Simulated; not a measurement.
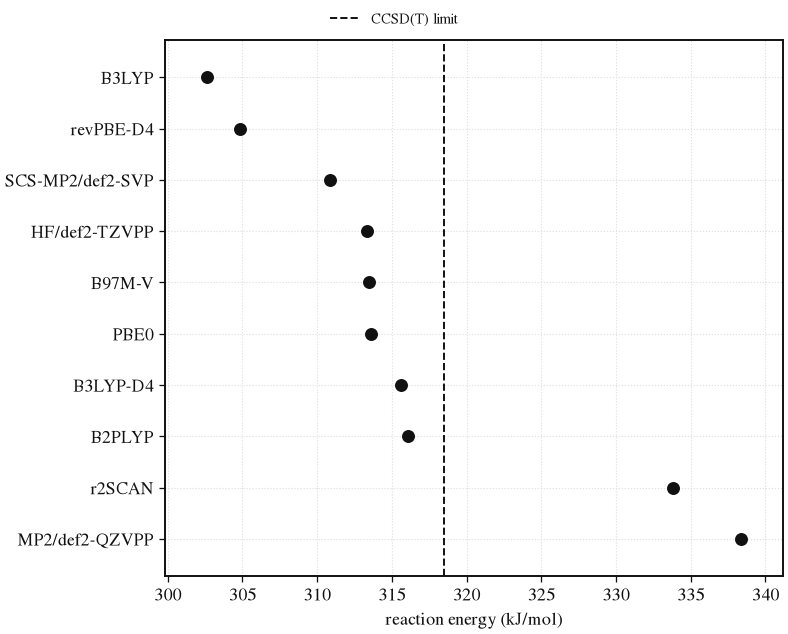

Electronic reaction energy of CH₇BO₂Si (BOCO[SiH3]) → CH₅BO₂ (BOCO) + SiH₂ ([SiH2]) [singlet] (SMILES in brackets) at several levels (functionals in def2-TZVPP unless a basis is named), isolated molecules at PBE0-D4 triple-zeta geometries, minima by their frequencies, no zero-point or thermal terms. The line is frozen-core CCSD(T) at the basis limit (MP2 extrapolated from triple and quadruple zeta, plus CCSD(T) less MP2 in a smaller set). B2PLYP holds a correlation term that converges slowly with the basis, so part of the distance to the limit is basis error. No dispersion term is added to B3LYP, PBE0, B2PLYP and r2SCAN. The distance of SCS-MP2/def2-SVP and MP2/def2-QZVPP to the limit includes basis error. The limit lies 6.7 kJ/mol from CCSD(T)/def2-TZVPP, so the line itself is uncertain by a part of that.

> Which level comes closest to the line (CCSD(T) limit), and which misses most?

Closest B2PLYP (316.1 kJ/mol), against 318.5 kJ/mol; farthest MP2/def2-QZVPP (338.3 kJ/mol).

> Give the values.

```
           level  kJ/mol  less CCSD(T) limit
           B3LYP   302.7               −15.8
       revPBE-D4   304.8               −13.7
SCS-MP2/def2-SVP   310.9                −7.6
   HF/def2-TZVPP   313.3                −5.2
          B97M-V   313.5                −5.0
            PBE0   313.6                −4.8
        B3LYP-D4   315.6                −2.9
          B2PLYP   316.1                −2.4
          r2SCAN   333.8                15.3
  MP2/def2-QZVPP   338.3                19.9
   CCSD(T) limit   318.5                 0.0
```

Caveats: one conformer of each flexible molecule.
